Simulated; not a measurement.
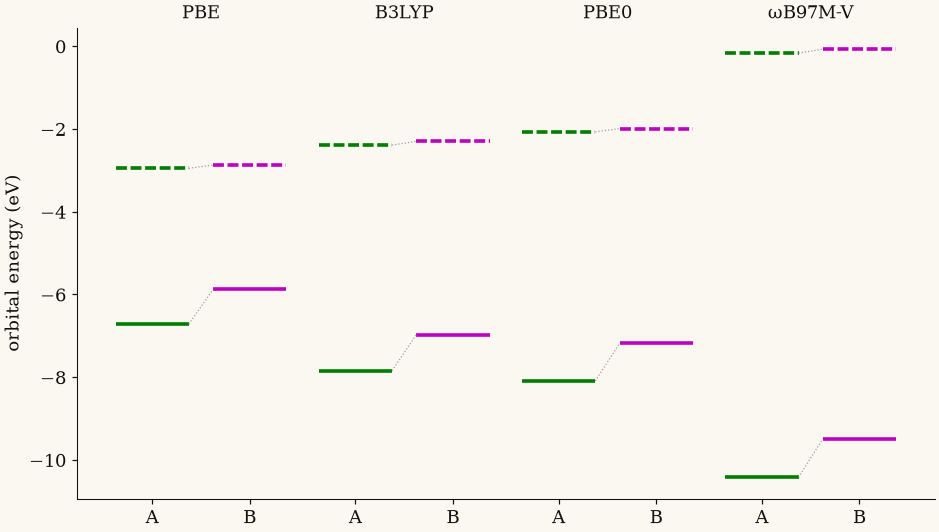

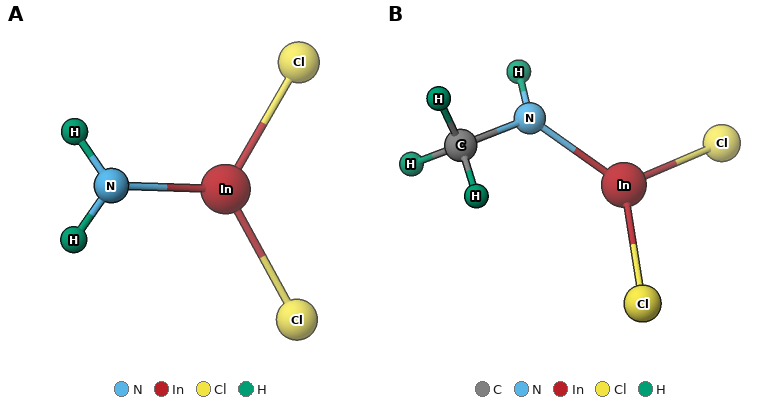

One change: A, InNH₂Cl₂ (SMILES [NH2][In]([Cl])[Cl]), becomes B, CH₄Cl₂InN (SMILES C[NH][In]([Cl])[Cl]). H on N is replaced by CH₃. HOMO (solid) and LUMO (dashed) computed in def2-TZVPP at PBE0-D4/def2-TZVP geometries, both minima by their frequencies, gas phase.

What does the change do to HOMO and LUMO?

PBE: the HOMO rises by 0.84 eV, the LUMO rises by 0.08 eV, and the separation goes from 3.76 to 3.01 eV. B3LYP: the HOMO rises by 0.87 eV, the LUMO rises by 0.09 eV, and the separation goes from 5.45 to 4.67 eV. PBE0: the HOMO rises by 0.91 eV, the LUMO rises by 0.08 eV, and the separation goes from 6.02 to 5.19 eV. ωB97M-V: the HOMO rises by 0.93 eV, the LUMO rises by 0.10 eV, and the separation goes from 10.25 to 9.42 eV.

Do the functionals agree on the effect?

They agree on the direction for both levels; the HOMO shift lies between 0.84 and 0.93 eV and the LUMO shift between 0.08 and 0.10 eV, while the separations themselves differ by up to 6.5 eV between functionals.

Caveats: core potentials past krypton; spin-orbit coupling is left out, and with In it can shift these values; one conformer of each flexible molecule.
